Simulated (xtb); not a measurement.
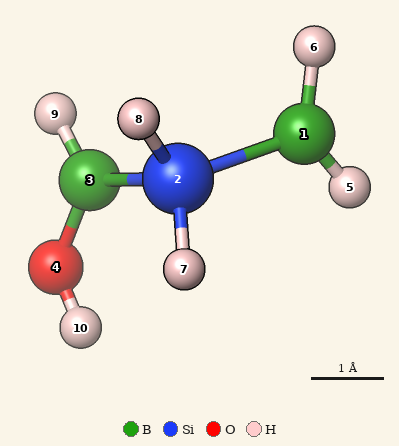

Fig. 1: The input geometry (ball-and-stick view, seen at a tilt; atoms are numbered from 1 in the order of the input).

Geometry relaxation of B₂SiH₆O (part 1 of 2)

The run: geometry relaxation of B₂SiH₆O, SMILES B[SiH2]BO. Method and program: GFN0-xTB (xtb 6.7.1 later snapshot).

## Output
```
* xtb version 6.7.1
   ID    Z sym.   atoms
    1    5 B      1, 3
    2   14 Si     2
    3    8 O      4
    4    1 H      5-10

           -------------------------------------------------
          |                Calculation Setup                |
           -------------------------------------------------

          program call               : xtb start.xyz -o loose --input xtb.inp --gfn0
          coordinate file            : start.xyz
          omp threads                :                     1

########################################################################
[WARNING] Please study the warnings concerning your input carefully
-1- prog_main_parseArguments: The use of '--gfn0' is discouraged, please use '--gfn 0' next time
########################################################################

           -------------------------------------------------
          |                 G F N 0 - x T B                 |
           -------------------------------------------------

      * Hamiltonian:
        H0-scaling (s, p, d)           2.000000    2.486800    2.270000
        zeta-weighting                 1.000000
      * Dispersion:
        s8                             2.850000
        a1                             0.800000
        a2                             4.600000
        s9                             0.000000
      * Repulsion:
        kExp                           1.500000
        rExp                           1.000000
      * Coulomb:
        alpha                          0.000000
        third order                    atomic
        anisotropic                    false
      * Polar bond correction:
        rad-shift                      0.053700
        strength                      -0.012900
        en-exp                         3.484700
        en-scale                       0.509700

          ...................................................
          :                      SETUP                      :
          :.................................................:
          :  # basis functions                  34          :
          :  # atomic orbitals                  33          :
          :  # shells                           21          :
          :  # electrons                        22          :
          :  electronic temp.          300.0000000     K    :
          :  accuracy                    1.0000000          :
          :  -> integral cutoff          0.2500000E+02      :
          :  -> integral neglect         0.1000000E-07      :
          ...................................................
  Checking positiv definite overlap ...  done.

         #    Occupation            Energy/Eh            Energy/eV
      -------------------------------------------------------------
         1        2.0000           -0.6907424             -18.7961
       ...           ...                  ...                  ...
         5        2.0000           -0.4970388             -13.5251
         6        2.0000           -0.4916839             -13.3794
         7        2.0000           -0.4723898             -12.8544
         8        2.0000           -0.4653040             -12.6616
         9        2.0000           -0.4432242             -12.0607
        10        2.0000           -0.3989956             -10.8572
        11        2.0000           -0.3635682              -9.8932 (HOMO)
        12                         -0.2882950              -7.8449 (LUMO)
        13                         -0.2503110              -6.8113
        14                         -0.2248591              -6.1187
        15                         -0.1905263              -5.1845
        16                         -0.1767411              -4.8094
       ...                                ...                  ...
        33                          0.9644321              26.2435
      -------------------------------------------------------------
                  HL-Gap            0.0752732 Eh            2.0483 eV
             Fermi-level            0.0000000 Eh            0.0000 eV

 EHT (total)                   0 d,  0 h,  0 min,  0.001 sec
 EHT setup                      ...        0 min,  0.000 sec (  2.409%)
 Coordination number            ...        0 min,  0.000 sec (  1.286%)
 EEQ model density              ...        0 min,  0.000 sec (  1.585%)
 D4 Dispersion                  ...        0 min,  0.000 sec (  5.371%)
 Integral evaluation            ...        0 min,  0.000 sec ( 24.748%)
 Cholesky factorization         ...        0 min,  0.000 sec (  2.947%)
 Zeroth order Hamiltonian       ...        0 min,  0.000 sec ( 16.705%)
 Gradient calculation           ...        0 min,  0.001 sec ( 39.841%)

         :::::::::::::::::::::::::::::::::::::::::::::::::::::
         ::                     SUMMARY                     ::
         :::::::::::::::::::::::::::::::::::::::::::::::::::::
         :: total energy             -10.980810412613 Eh    ::
         :: gradient norm              0.120176934306 Eh/a0 ::
         :: HOMO-LUMO gap              2.048289386052 eV    ::
         ::.................................................::
         :: H0 energy                -11.027659248312 Eh    ::
         :: repulsion energy           0.129694215910 Eh    ::
         :: electrostat energy        -0.069080566480 Eh    ::
         :: -> Gsolv                   0.000000000000 Eh    ::
         ::    -> Gsasa                0.000000000000 Eh    ::
         ::    -> Gshift               0.000000000000 Eh    ::
         :: dispersion energy         -0.001986652434 Eh    ::
         :: short-range corr.         -0.011778161296 Eh    ::
         :: add. restraining           0.000000000000 Eh    ::
         :: total charge              -0.000000000000 e     ::
         :::::::::::::::::::::::::::::::::::::::::::::::::::::

      -----------------------------------------------------------
     |                   =====================                   |
     |                        A N C O P T                        |
     |                   =====================                   |
     |               Approximate Normal Coordinate               |
     |                Rational Function Optimizer                |
      -----------------------------------------------------------

          ...................................................
          :                      SETUP                      :
          :.................................................:
          :   optimization level             loose          :
          :   max. optcycles                   200          :
          :   ANC micro-cycles                  20          :
          :   degrees of freedom                24          :
          :.................................................:
          :   RF solver                   davidson          :
          :   write xtbopt.log                true          :
          :   linear?                        false          :
          :   energy convergence         0.5000000E-04 Eh   :
          :   grad. convergence          0.4000000E-02 Eh/α :
          :   maximum RF displ.          1.0000000          :
          :   Hlow (freq-cutoff)         0.1000000E-01      :
          :   Hmax (freq-cutoff)         5.0000000          :
          :   S6 in model hess.         20.0000000          :
          ...................................................

generating ANC from exact Hessian ...
Using Lindh-Hessian (1995)
 Shifting diagonal of input Hessian by    9.3107392284511505E-003
 Lowest  eigenvalues of input Hessian
    0.000000    0.000000    0.000000    0.000000    0.000000    0.000000
    0.010000    0.010321    0.010853    0.015574    0.017120    0.018122
    0.022452    0.025598    0.031168    0.034182    0.038962    0.045384
 Highest eigenvalues
    0.627001    0.668682    0.808507    0.999984    1.038427    1.610525

........................................................................
.............................. CYCLE    1 ..............................
........................................................................
     Diagonalization            ...        0 min,  0.000 sec
 * total energy  :   -10.9808104 Eh     change        0.0000000E+00 Eh
   gradient norm :     0.1201769 Eh/α   predicted     0.0000000E+00 (   0.00%)
   displ. norm   :     0.2226782 α      lambda       -0.1636528E-01
   maximum displ.:     0.1089545 α      in ANC's #12, #15, #22, ...

........................................................................
.............................. CYCLE    2 ..............................
........................................................................
     Diagonalization            ...        0 min,  0.000 sec
 * total energy  :   -10.9925586 Eh     change       -0.1174820E-01 Eh
   gradient norm :     0.0533643 Eh/α   predicted    -0.8588375E-02 ( -26.90%)
   displ. norm   :     0.2698958 α      lambda       -0.7666148E-02
   maximum displ.:     0.1127396 α      in ANC's #9, #15, #12, ...

........................................................................
.............................. CYCLE    3 ..............................
........................................................................
     Diagonalization            ...        0 min,  0.000 sec
 * total energy  :   -10.9960487 Eh     change       -0.3490042E-02 Eh
   gradient norm :     0.0161106 Eh/α   predicted    -0.4112287E-02 (  17.83%)
   displ. norm   :     0.1584829 α      lambda       -0.9907616E-03
   maximum displ.:     0.0903626 α      in ANC's #5, #9, #10, ...

........................................................................
.............................. CYCLE    4 ..............................
........................................................................
     Diagonalization            ...        0 min,  0.000 sec
 * total energy  :   -10.9964049 Eh     change       -0.3562278E-03 Eh
   gradient norm :     0.0089110 Eh/α   predicted    -0.5078216E-03 (  42.56%)
   displ. norm   :     0.0936623 α      lambda       -0.3374980E-03
   maximum displ.:     0.0558335 α      in ANC's #5, #1, #6, ...

........................................................................
.............................. CYCLE    5 ..............................
........................................................................
     Diagonalization            ...        0 min,  0.000 sec
 * total energy  :   -10.9965479 Eh     change       -0.1429685E-03 Eh
   gradient norm :     0.0043085 Eh/α   predicted    -0.1702284E-03 (  19.07%)
   displ. norm   :     0.0764038 α      lambda       -0.1489276E-03
   maximum displ.:     0.0424269 α      in ANC's #9, #3, #7, ...

........................................................................
.............................. CYCLE    6 ..............................
........................................................................
     Diagonalization            ...        0 min,  0.000 sec
 * total energy  :   -10.9965851 Eh     change       -0.3722029E-04 Eh
   gradient norm :     0.0031741 Eh/α   predicted    -0.7489922E-04 ( 101.23%)
   displ. norm   :     0.0425223 α      lambda       -0.7195082E-04
   maximum displ.:     0.0296188 α      in ANC's #1, #12, #9, ...

   *** GEOMETRY OPTIMIZATION CONVERGED AFTER 6 ITERATIONS ***

------------------------------------------------------------------------
 total energy gain   :        -0.0157747 Eh       -9.8987 kcal/mol
 total RMSD          :         0.1554476 a0        0.0823 Å
 total power (kW/mol):        -6.9027272 (step)-5169.8122 (real)
------------------------------------------------------------------------

 ANCopt (total)                0 d,  0 h,  0 min,  0.008 sec
 optimizer setup                ...        0 min,  0.000 sec (  0.443%)
 model hessian                  ...        0 min,  0.000 sec (  5.580%)
 ANC generation                 ...        0 min,  0.000 sec (  1.255%)
 coordinate transformation      ...        0 min,  0.000 sec (  0.282%)
 single point calculation       ...        0 min,  0.007 sec ( 85.081%)
 optimization log               ...        0 min,  0.000 sec (  2.244%)
 hessian update                 ...        0 min,  0.000 sec (  0.200%)
 rational function              ...        0 min,  0.000 sec (  3.165%)

================
 final structure:
================
10
 xtb: 6.7.1
B           -1.54925228976494        1.00445408719436        0.33772326946878
Si           0.31369819510636        0.74552219104486       -0.07121748035382
B            0.76708388567312       -1.13357271822609        0.29406664708163
O            0.98378034005445       -2.06579140777231       -0.60147301831583
H           -2.37781632300172        0.80044117929509       -0.48454504408933
H           -1.88369345956471        1.33716437326959        1.42318199881356
H            0.63017200592997        1.08575013203653       -1.44956974747098
H            1.17637245957805        1.61004350079503        0.71441911523476
H            0.88428773945534       -1.44980858715483        1.45829775492085
H            0.91910744653403       -1.84155275048217       -1.52483349528958

 Bond Distances (Angstroems)
 ---------------------------
B1-Si2=1.9248        B1-H5=1.1850         B1-H6=1.1835         Si2-B1=1.9248        Si2-B3=1.9672        Si2-H7=1.4546
Si2-H8=1.4522        B3-Si2=1.9672        B3-O4=1.3107         B3-H9=1.2121         O4-B3=1.3107         O4-H10=0.9524
H5-B1=1.1850         H6-B1=1.1835         H7-Si2=1.4546        H8-Si2=1.4522        H9-B3=1.2121         H10-O4=0.9524
 B  H  Rav=1.1936 sigma=0.0131  Rmin=1.1835  Rmax=1.2121     3
 O  H  Rav=0.9524 sigma=0.0000  Rmin=0.9524  Rmax=0.9524     1
 O  B  Rav=1.3107 sigma=0.0000  Rmin=1.3107  Rmax=1.3107     1
 Si H  Rav=1.4534 sigma=0.0012  Rmin=1.4522  Rmax=1.4546     2
 Si B  Rav=1.9460 sigma=0.0212  Rmin=1.9248  Rmax=1.9672     2

 selected bond angles (degree)
```

The xtb run behind this (10 atoms in its input) took 0.03 s of wall time on one thread of Arm Neoverse V2. The command was `xtb start.xyz -o loose --input xtb.inp --gfn0 > out.txt`. The host was shared with other jobs.
